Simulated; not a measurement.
# YbO (WC type): equation of state and elastic constants

Program: an electronic-structure code. Level of theory: DFT PBEsol, scalar-relativistic, plane waves, PAW. These are calculated values, not measurements.

### Step 1. Starting point

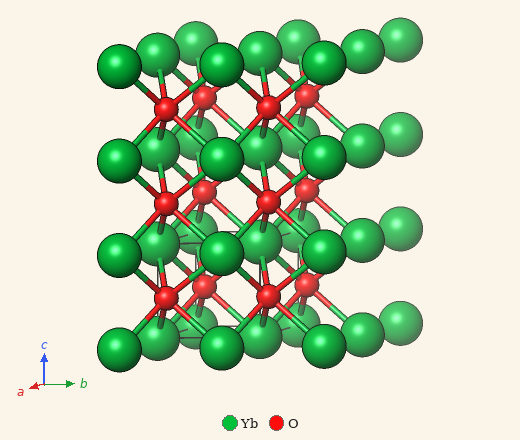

The starting structure, seen slightly off an axis (ytterbium green, oxygen red). 2×2×3 cells are drawn. Atoms on the faces are drawn again on the opposite ones.

As a file:

```
CELL_PARAMETERS angstrom
3.24796 0.00000 0.00000
-1.62398 2.81282 0.00000
0.00000 0.00000 2.98471
ATOMIC_POSITIONS crystal
Yb 0.00000 0.00000 0.00000
O 0.66667 0.33333 0.50000
```

This cell comes from an earlier session at PBEsol: 13.634 Å³/atom at 0.00 GPa, on a 12×12×10 mesh.

Volume factors to run: 0.980, 1.020, 0.960, 1.040.

### Step 2. At 0.980 of the relaxed volume

The input, input.yaml:

```yaml
crystal:
  lattice:
    - [3.2261655262, 0.0, 0.0]
    - [-1.6130827631, 2.7939413025, 0.0]
    - [0.0, 0.0, 2.9646794469]
  atoms:
    - { symbol: Yb, position: [0.0, 0.0, 0.0] }
    - { symbol: O, position: [0.6666666667, 0.3333333333, 0.5] }
basis:
  ecutwfc: 420
  ecutrho_ratio: 4
kpoints:
  mp_grid: { grid: [12, 12, 10] }
hamiltonian:
  xc: pbesol
scf:
  occupations: { method: gaussian, width: 0.05 }
output:
  forces: true
  stress: true
  eigenvalues: true
relax:
  f_tol: 0.01
  max_steps: 40
  cell: { stress_tol: 0.1, fix: [volume] }
```

**Question.** How long does this run take on 4 threads of an Arm CPU, shared host, and how much memory does it need?

About 13 s, with a peak of 0.47 GiB.
